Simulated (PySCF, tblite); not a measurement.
# C5H11NSeSi2: geometry, infrared bands and NMR shifts

Wanted: the infrared bands and NMR shifts of C5H11NSeSi2 (`C[C@@H]1C[Se][Si@@]1(C#N)C[SiH3]`), by calculation.

Programs: tblite 0.8.0 and PySCF 2.14.0, with density-fitted response routines of our own. Each step states its level of theory. These are calculated values for one molecule in the gas phase, unless marked as measured. Atoms count from 0, in the outputs and in this text.

**1. The starting structure**

20 atoms, charge 0, multiplicity 1; geometry from: force field or distance geometry start.

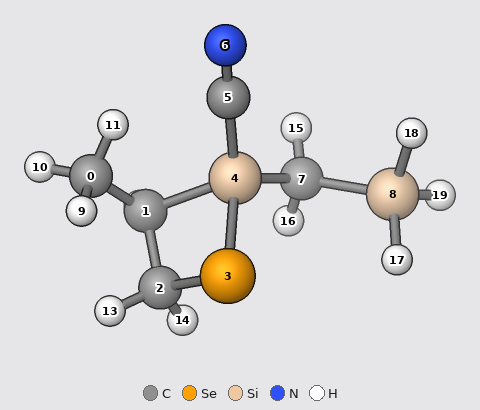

The starting geometry (carbon grey, selenium orange, silicon light orange, nitrogen blue, hydrogen white), atoms numbered.

**2. Geometry optimisation with GFN2-xTB**

What the job is given:

```
{"job": {"kind": "relax", "xc": "GFN2-xTB", "basis": "xTB"}, "charge": 0, "multiplicity": 1}
C     -2.439100     0.940000    -0.415600
C     -1.452700    -0.154800    -0.668600
C     -1.601400    -1.339900     0.281800
Se    -0.589400    -0.732700     1.805500
Si     0.210900     0.385400     0.030500
C      0.275100     2.168500     0.283400
N      0.343000     3.313500     0.446800
C      1.651900    -0.370800    -0.858900
Si     3.108700    -0.615400     0.278100
H     -2.926700     0.743400     0.577300
H     -3.225800     1.017500    -1.194900
H     -1.872900     1.889300    -0.369100
H     -1.346600    -0.495800    -1.696800
H     -2.684000    -1.434700     0.552900
H     -1.200600    -2.281900    -0.088100
H      1.881700     0.277700    -1.719700
H      1.364600    -1.361900    -1.295400
H      2.755400    -1.414900     1.453400
H      3.570200     0.725200     0.710500
H      4.172700    -1.247100    -0.525900
```

Command:

```sh
> OMP_NUM_THREADS=1 python probes_run.py task.json out
```

One launch serves the whole session: the jobs run in the order shown.

Standard output:

```text
step      E/eV     max force
  0    -701.79488    3.283
  1    -701.80295    8.406
  2    -702.03011    1.324
  3    -702.09338    0.967
  4    -702.13290    0.389
  5    -702.17087    0.471
  6    -702.18629    0.375
  7    -702.20606    0.332
  8    -702.22300    0.438
  9    -702.23802    0.376
 10    -702.24949    0.242
 11    -702.25969    0.244
 12    -702.26881    0.242
 13    -702.27901    0.292
 14    -702.29004    0.256
 15    -702.29991    0.251
 16    -702.30738    0.200
 17    -702.31302    0.190
 18    -702.31799    0.220
 19    -702.32345    0.194
 20    -702.32894    0.167
 21    -702.33342    0.155
 22    -702.33720    0.156
 23    -702.34128    0.163
 24    -702.34601    0.221
 25    -702.35103    0.196
 26    -702.35601    0.174
 27    -702.36126    0.193
 28    -702.36751    0.184
 29    -702.37514    0.261
 30    -702.38310    0.254
 31    -702.38928    0.196
 32    -702.39361    0.161
 33    -702.39702    0.187
 34    -702.39709    0.269
 35    -702.40136    0.130
 36    -702.40302    0.102
 37    -702.40707    0.119
 38    -702.40949    0.140
 39    -702.41357    0.184
 40    -702.41717    0.180
 41    -702.42233    0.142
 42    -702.42628    0.141
 43    -702.42969    0.126
 44    -702.43165    0.090
 45    -702.43304    0.089
 46    -702.43431    0.119
 47    -702.43571    0.117
 48    -702.43695    0.087
 49    -702.43757    0.052
 50    -702.43794    0.046
 51    -702.43841    0.057
 52    -702.43894    0.065
 53    -702.43946    0.059
 54    -702.43989    0.053
 55    -702.44032    0.050
 56    -702.44087    0.063
 57    -702.44159    0.071
 58    -702.44239    0.069
 59    -702.44311    0.067
 60    -702.44365    0.050
 61    -702.44418    0.075
 62    -702.44476    0.063
 63    -702.44548    0.053
 64    -702.44589    0.049
 65    -702.44626    0.038
 66    -702.44659    0.049
 67    -702.44701    0.073
 68    -702.44748    0.074
 69    -702.44790    0.047
 70    -702.44816    0.033
 71    -702.44835    0.033
 72    -702.44855    0.034
 73    -702.44884    0.063
 74    -702.44921    0.048
 75    -702.44960    0.043
 76    -702.44994    0.038
 77    -702.45028    0.047
 78    -702.45068    0.050
 79    -702.45116    0.048
 80    -702.45162    0.048
 81    -702.45202    0.044
 82    -702.45238    0.037
 83    -702.45272    0.036
 84    -702.45303    0.039
 85    -702.45334    0.040
 86    -702.45372    0.044
 87    -702.45429    0.055
 88    -702.45506    0.076
 89    -702.45592    0.057
 90    -702.45661    0.085
 91    -702.45732    0.063
 92    -702.45782    0.060
 93    -702.45843    0.047
 94    -702.45885    0.054
 95    -702.45933    0.053
 96    -702.45971    0.053
 97    -702.45983    0.094
 98    -702.46033    0.038
 99    -702.46056    0.034
100    -702.46083    0.031
101    -702.46099    0.039
102    -702.46136    0.051
103    -702.46176    0.059
104    -702.46214    0.036
105    -702.46232    0.031
106    -702.46244    0.031
107    -702.46259    0.024
108    -702.46284    0.046
109    -702.46323    0.059
110    -702.46354    0.061
111    -702.46383    0.069
112    -702.46412    0.039
113    -702.46459    0.037
114    -702.46499    0.078
115    -702.46559    0.055
116    -702.46601    0.099
117    -702.46649    0.046
118    -702.46688    0.042
119    -702.46746    0.051
120    -702.46790    0.101
121    -702.46832    0.053
122    -702.46865    0.060
123    -702.46896    0.063
124    -702.46941    0.107
125    -702.47003    0.112
126    -702.47071    0.099
127    -702.47132    0.079
128    -702.47194    0.080
129    -702.47241    0.043
130    -702.47298    0.067
131    -702.47339    0.043
132    -702.47378    0.056
133    -702.47413    0.051
134    -702.47452    0.040
135    -702.47489    0.043
136    -702.47530    0.033
137    -702.47572    0.061
138    -702.47613    0.045
139    -702.47643    0.035
140    -702.47663    0.023
141    -702.47679    0.025
142    -702.47699    0.027
143    -702.47714    0.022
144    -702.47727    0.028
145    -702.47737    0.041
146    -702.47747    0.035
147    -702.47756    0.022
148    -702.47763    0.017
149    -702.47769    0.028
150    -702.47774    0.032
151    -702.47780    0.033
152    -702.47788    0.025
153    -702.47800    0.023
154    -702.47816    0.024
155    -702.47833    0.029
156    -702.47849    0.038
157    -702.47867    0.032
158    -702.47885    0.027
159    -702.47901    0.021
160    -702.47911    0.023
161    -702.47919    0.024
162    -702.47928    0.021
163    -702.47937    0.019
164    -702.47944    0.016
165    -702.47949    0.042
166    -702.47954    0.017
167    -702.47960    0.014
168    -702.47963    0.025
169    -702.47968    0.028
170    -702.47974    0.024
171    -702.47981    0.018
172    -702.47989    0.019
173    -702.47997    0.024
174    -702.48006    0.028
175    -702.48016    0.033
176    -702.48028    0.035
177    -702.48038    0.029
178    -702.48047    0.020
179    -702.48055    0.019
180    -702.48064    0.022
181    -702.48075    0.034
182    -702.48088    0.036
183    -702.48102    0.030
184    -702.48115    0.028
185    -702.48128    0.028
186    -702.48142    0.031
187    -702.48159    0.047
188    -702.48179    0.051
189    -702.48202    0.042
190    -702.48222    0.026
191    -702.48239    0.023
192    -702.48250    0.023
193    -702.48257    0.019
194    -702.48261    0.013
195    -702.48265    0.011
196    -702.48266    0.009
```

Hardware: 1 thread of Arm Neoverse N1, shared host.

The steps of the relaxation: (not every step is listed)

```tsv
step	energy from step 0 (eV)	largest force (eV/Å)
0	0.0000	3.2833
1	-0.0081	8.4061
2	-0.2352	1.3240
3	-0.2985	0.9670
4	-0.3380	0.3895
5	-0.3760	0.4712
6	-0.3914	0.3746
7	-0.4112	0.3320
8	-0.4281	0.4375
26	-0.5611	0.1739
44	-0.6368	0.0897
62	-0.6499	0.0631
80	-0.6567	0.0481
98	-0.6654	0.0381
116	-0.6711	0.0989
134	-0.6796	0.0400
152	-0.6830	0.0245
170	-0.6849	0.0238
188	-0.6869	0.0513
191	-0.6875	0.0228
192	-0.6876	0.0227
193	-0.6877	0.0192
194	-0.6877	0.0128
195	-0.6878	0.0114
196	-0.6878	0.0092
```

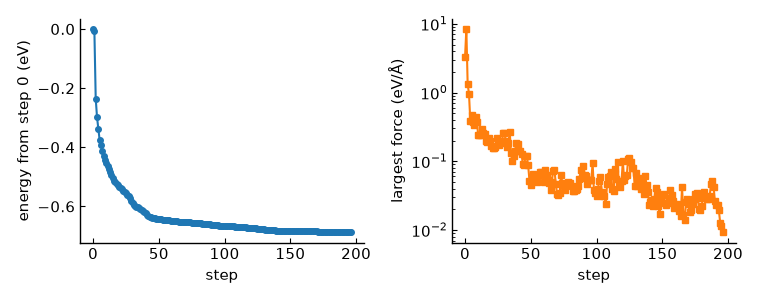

Energy and largest force along the relaxation.

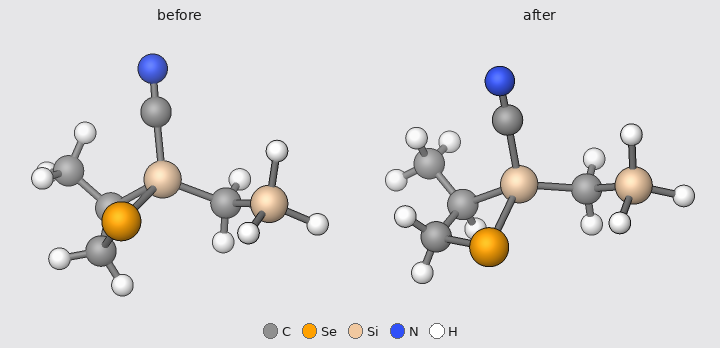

Before and after, at one scale.

Close pairs (by a distance rule), those that changed most:

```tsv
bond	before (Å)	after (Å)	change (Å)
Si4–C5	1.802	1.876	+0.074
C2–Se3	1.927	1.992	+0.065
Se3–Si4	2.245	2.305	+0.059
C7–Si8	1.864	1.909	+0.045
Si4–C7	1.855	1.891	+0.036
C1–Si4	1.884	1.919	+0.036
C0–H9	1.124	1.088	-0.035
C7–H16	1.120	1.089	-0.032
```

The next job starts from the end point, and lists it.

**3. Infrared spectrum with GFN2-xTB**

What the job is given:

```
{"job": {"kind": "ir", "xc": "GFN2-xTB", "basis": "xTB"}, "charge": 0, "multiplicity": 1}
C     -2.398333     0.920527    -0.892162
C     -1.523435    -0.287568    -0.601262
C     -2.049724    -1.148666     0.554489
Se    -0.393480    -1.665409     1.533085
Si     0.239293     0.019194     0.093378
C      0.305814     1.689601     0.945648
N      0.332547     2.704768     1.474991
C      1.813676    -0.237906    -0.921501
Si     3.373742    -0.375852     0.170039
H     -2.460386     1.570071    -0.021120
H     -3.407104     0.608155    -1.160355
H     -1.987724     1.498226    -1.717944
H     -1.462119    -0.902547    -1.503795
H     -2.667432    -0.568670     1.240420
H     -2.601583    -2.036160     0.248328
H      1.927605     0.589134    -1.619065
H      1.708439    -1.143048    -1.517636
H      3.145465    -1.404663     1.183251
H      3.604054     0.925760     0.793039
H      4.495537    -0.744269    -0.694560
```

Standard output:

```text
mode    cm-1     km/mol
  1      33.2      0.03
  2      50.2      2.47
  3      62.4      1.10
  4      73.3      7.02
  5      82.8      5.79
  6      98.7      1.20
  7     140.1      1.01
  8     158.4      2.26
  9     225.0      0.20
 10     247.4      2.15
 11     289.8      1.30
 12     314.1      0.63
 13     330.7      5.58
 14     361.8     60.88
 15     404.7     18.40
 16     492.6     15.59
 17     510.4     11.87
 18     571.7     31.97
 19     615.4     12.57
 20     678.2     45.88
 21     697.6     47.66
 22     714.6    125.35
 23     773.2    206.71
 24     778.9    182.10
 25     783.4    524.19
 26     816.8      6.33
 27     823.0     82.02
 28     930.4      7.46
 29     992.4      6.58
 30    1005.9      3.87
 31    1035.3     10.11
 32    1116.5     59.98
 33    1118.4     36.57
 34    1131.1      0.42
 35    1189.0     28.31
 36    1229.5      3.05
 37    1295.3      0.79
 38    1417.4      2.89
 39    1435.1      0.65
 40    1451.3      1.50
 41    1498.9      4.35
 42    1504.0      3.02
 43    2269.2    315.92
 44    2279.4    216.87
 45    2288.9    255.18
 46    2338.8     56.96
 47    2932.8     24.92
 48    2975.3     18.34
 49    2988.1     21.34
 50    2989.1     17.18
 51    2997.8     16.96
 52    3009.9     36.54
 53    3025.5     34.69
 54    3031.3     13.78
```

The strongest bands and the atoms that carry them (share of the mass-weighted mode):

```tsv
cm⁻¹	km/mol	atoms
715	125.3	Si4 20 %, C7 20 %, H15 17 %, H16 13 %
773	206.7	H18 53 %, H19 34 %
779	182.1	H17 54 %, H19 26 %, H18 14 %
783	524.2	H19 28 %, H17 26 %, H18 22 %, Si8 16 %
823	82.0	C7 37 %, Si4 23 %
2269	315.9	H19 97 %
2279	216.9	H17 96 %
2289	255.2	H18 96 %
```

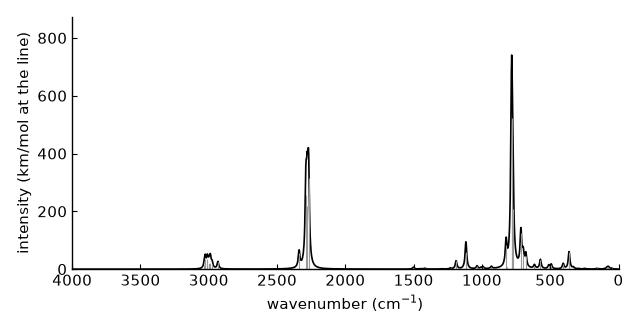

The infrared spectrum from these modes, unscaled. Lines are broadened to a width of 14 cm⁻¹ (Lorentzian).

**4. Nuclear shieldings: PBE0/pcSseg-1**

The job, as its differences from that of step 3:

```diff
@@ -1,2 +1,2 @@
-{"job": {"kind": "ir", "xc": "GFN2-xTB", "basis": "xTB"}, "charge": 0, "multiplicity": 1}
+{"job": {"kind": "nmr", "xc": "PBE0", "basis": "pcSseg-1"}, "charge": 0, "multiplicity": 1}
 C     -2.398333     0.920527    -0.892162
```

Method: GIAO PBE0/pcSseg-1 NMR shielding, non-relativistic, gas phase.

Standard output:

```text
coarse grid: 78368 points
cycle   1  E = -3231.2512593394  dE = -2.110e-01  |g| = 8.235e-01  |ddm| = 4.355e+00
cycle   2  E = -3231.1525263874  dE =  9.873e-02  |g| = 9.158e-01  |ddm| = 1.055e+00
cycle   3  E = -3231.2844524562  dE = -1.319e-01  |g| = 4.651e-01  |ddm| = 8.305e-01
cycle   4  E = -3231.3291002083  dE = -4.465e-02  |g| = 9.000e-02  |ddm| = 2.818e-01
cycle   5  E = -3231.3307895842  dE = -1.689e-03  |g| = 2.223e-02  |ddm| = 8.834e-02
cycle   6  E = -3231.3309219729  dE = -1.324e-04  |g| = 6.595e-03  |ddm| = 3.184e-02
cycle   7  E = -3231.3309335352  dE = -1.156e-05  |g| = 1.995e-03  |ddm| = 9.032e-03
cycle   8  E = -3231.3309343171  dE = -7.819e-07  |g| = 4.299e-04  |ddm| = 2.000e-03
final grid: 163056 points
cycle   9  E = -3231.3309349184  dE = -2.989e-08  |g| = 6.417e-04  |ddm| = 2.500e-03
cycle  10  E = -3231.3309347095  dE =  2.089e-07  |g| = 1.138e-03  |ddm| = 1.577e-03
cycle  11  E = -3231.3309350164  dE = -3.069e-07  |g| = 2.037e-04  |ddm| = 9.100e-04
cycle  12  E = -3231.3309350262  dE = -9.782e-09  |g| = 2.346e-05  |ddm| = 1.678e-04
cycle  13  E = -3231.3309350263  dE = -1.255e-10  |g| = 6.903e-06  |ddm| = 2.826e-05
converged SCF energy = -3231.3309350263

GIAO shielding tensors (ppm)
atom      isotropic    diamagn.    paramagn.     s11        s22        s33       span
  0 C      165.974     245.182     -79.208    150.715    160.385    186.821     36.106
  1 C      147.275     254.339    -107.064    107.715    163.809    170.301     62.586
  2 C      153.876     249.752     -95.876    133.926    146.059    181.642     47.715
  3 Se    1784.044    3003.936   -1219.891   1305.643   1708.663   2337.826   1032.183
  4 Si     344.705     879.738    -535.032    283.126    342.864    408.127    125.001
  5 C       62.044     264.976    -202.932    -54.747    -48.304    289.182    343.928
  6 N      -98.952     338.848    -437.800   -295.756   -274.543    273.442    569.199
  7 C      186.660     259.521     -72.862    171.298    187.526    201.156     29.858
  8 Si     430.875     878.240    -447.365    410.756    422.167    459.702     48.945
  9 H       30.025      30.101      -0.076     25.969     30.024     34.083      8.113
 10 H       30.572      28.141       2.431     25.901     27.667     38.149     12.248
 11 H       30.648      29.621       1.027     25.893     28.080     37.973     12.080
 12 H       28.947      33.338      -4.391     26.296     28.346     32.199      5.903
 13 H       28.649      31.413      -2.765     23.907     27.437     34.602     10.695
 14 H       28.622      30.660      -2.037     23.381     26.265     36.222     12.841
 15 H       31.320      31.821      -0.501     26.343     28.754     38.862     12.518
 16 H       31.427      32.378      -0.951     26.194     29.566     38.522     12.328
 17 H       27.894      28.120      -0.226     23.424     28.559     31.701      8.277
 18 H       27.599      27.709      -0.110     23.505     26.642     32.651      9.145
 19 H       27.651      27.132       0.519     23.796     24.993     34.164     10.368
```

Run time: 1.7 min. Hardware: 1 thread of Arm Neoverse N1, shared host; peak memory 1.1 GiB.

The references, computed at this level on geometries of the same kind, shield at (ppm): ¹H TMS 31.72, ¹³C TMS 186.9, ²⁹Si TMS 349.2, ¹⁵N NH3 267.7, ⁷⁷Se Me2Se 1758. Their shielding less the atom's gives the shift. The references are single molecules in the gas phase, so shifts against H2O, NH3, PH3, H3PO4 or CFCl3 are not on the usual liquid scales and can be off by tens of ppm. Atoms listed in one row are averaged.

```tsv
atoms	environment	σ (ppm)	δ (ppm)
C5	nitrile carbon	62.0	124.9
C1	sp3 CH bonded to Si	147.3	39.7
C2	sp3 CH2 bonded to Se	153.9	33.0
C0	methyl carbon	166.0	21.0
C7	sp3 CH2 bonded to 2 Si	186.7	0.3
H17, H18, H19	hydrogen on a silicon bonded to C	27.71	4.00
H14	hydrogen on an sp3 CH2 bonded to Se	28.62	3.09
H13	hydrogen on an sp3 CH2 bonded to Se	28.65	3.07
H12	hydrogen on an sp3 CH bonded to Si	28.95	2.77
H9, H10, H11	hydrogen on a methyl carbon	30.42	1.30
H15	hydrogen on an sp3 CH2 bonded to 2 Si	31.32	0.40
H16	hydrogen on an sp3 CH2 bonded to 2 Si	31.43	0.29
Se3	selenium bonded to C, Si, in a 4-membered ring	1784	-26
Si4	silicon bonded to 3 C, Se, in a 4-membered ring	344.7	4.5
Si8	silicon bonded to C, 3 H	430.9	-81.7
N6	nitrile nitrogen	-99.0	366.7
```

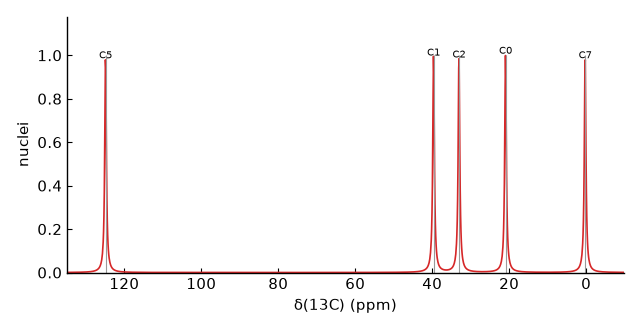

¹³C lines at the computed shifts, without couplings. Lines are broadened to a width of 0.50 ppm (Lorentzian).

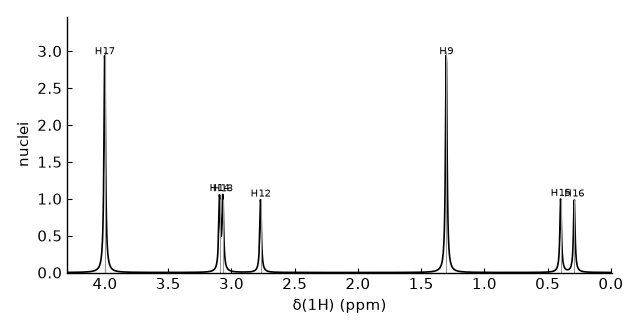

¹H lines at the computed shifts, without couplings. Lines are broadened to a width of 0.01 ppm (Lorentzian).

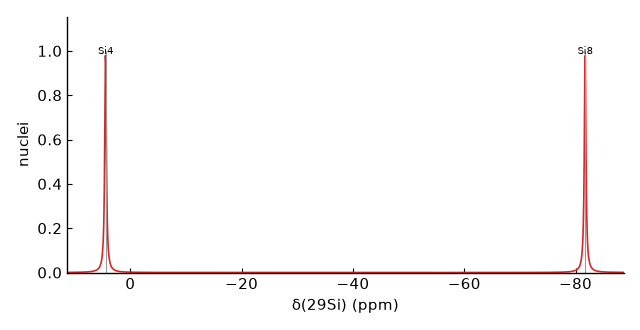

²⁹Si lines at the computed shifts, without couplings. Lines are broadened to a width of 0.34 ppm (Lorentzian).

Charges from the same density, by scheme (e):

```tsv
atoms	Mulliken	IAO	Hirshfeld	ESP fit
C0	-0.21	-0.41	-0.12	-0.51
C1	-0.63	-0.35	-0.11	0.13
C2	-0.18	-0.34	-0.08	-0.24
Se3	-0.40	-0.13	-0.06	-0.18
Si4	1.18	0.90	0.38	0.03
C5	-0.21	-0.17	-0.04	0.36
N6	-0.20	-0.19	-0.20	-0.45
C7	-0.84	-0.82	-0.24	-0.36
Si8	0.48	0.61	0.32	0.25
```

Mulliken charges:

C0 -0.21; C1 -0.63; C2 -0.18; Se3 -0.40; Si4 1.18; C5 -0.21; N6 -0.20; C7 -0.84; Si8 0.48; H9 0.13; H10 0.12; H11 0.12; H12 0.15; H13 0.16; H14 0.16; H15 0.18; H16 0.18; H17 -0.07; H18 -0.05; H19 -0.07

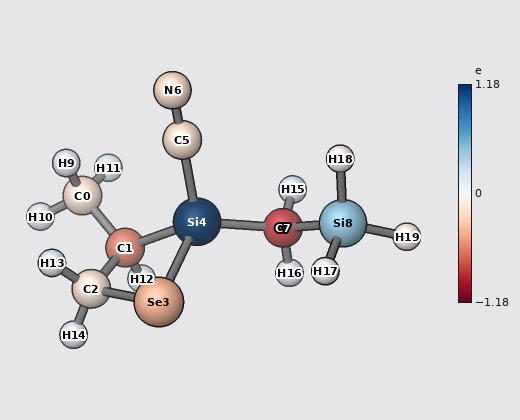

Mulliken charges, as colours on the atoms.

Mayer bond orders: C0–C1 1.03, C1–C2 0.98, C2–Se3 1.01, Se3–Si4 0.94, Si4–C5 0.78, C5–N6 2.91, Si4–C7 0.96, C7–Si8 0.88, Si4–C1 0.85.

Ring of atoms C1, C2, Se3, Si4: NICS(0) -3.6, NICS(1) -1.4, NICS(1)zz 7.4 ppm (means of both faces).

**5. What came out**

```
                                                              quantity                                         value
                             strongest single infrared mode (GFN2-xTB)                          783 cm⁻¹, 524 km/mol
                                          zero-point energy (GFN2-xTB)                                 89.5 kcal/mol
                                ¹³C shifts against TMS (PBE0/pcSseg-1)              124.9, 39.7, 33.0, 21.0, 0.3 ppm
¹H shifts against TMS (PBE0/pcSseg-1, means over atoms taken as alike)  4.00, 3.09, 3.07, 2.77, 1.30, 0.40, 0.29 ppm
                             ⁷⁷Se shifts against Me2Se (PBE0/pcSseg-1)                                       -26 ppm
                               ²⁹Si shifts against TMS (PBE0/pcSseg-1)                                4.5, -81.7 ppm
                                ¹⁵N shifts against NH3 (PBE0/pcSseg-1)                                     366.7 ppm
```

**Reading.** The optimisation took 196 steps and gained 0.688 eV; among the close pairs (by a distance rule), Si4–C5 changed most, from 1.802 to 1.876 Å. All 54 modes are real, so the xTB geometry is a minimum. The strongest single mode, at 783 cm⁻¹, is spread over several atoms, H19, H17, H18, Si8 among them. Unscaled tight-binding wavenumbers are off by several per cent, some by more. Its intensities can rank the bands wrongly. The most deshielded carbon is C5 (nitrile carbon), at 124.9 ppm: typical of a nitrile. At PBE0/pcSseg-1: The widest tensor belongs to Se3: span 1032 ppm, with a paramagnetic part of -1220 ppm. Spin-orbit coupling is left out, which matters for shieldings and couplings at and beside the heavy atoms.
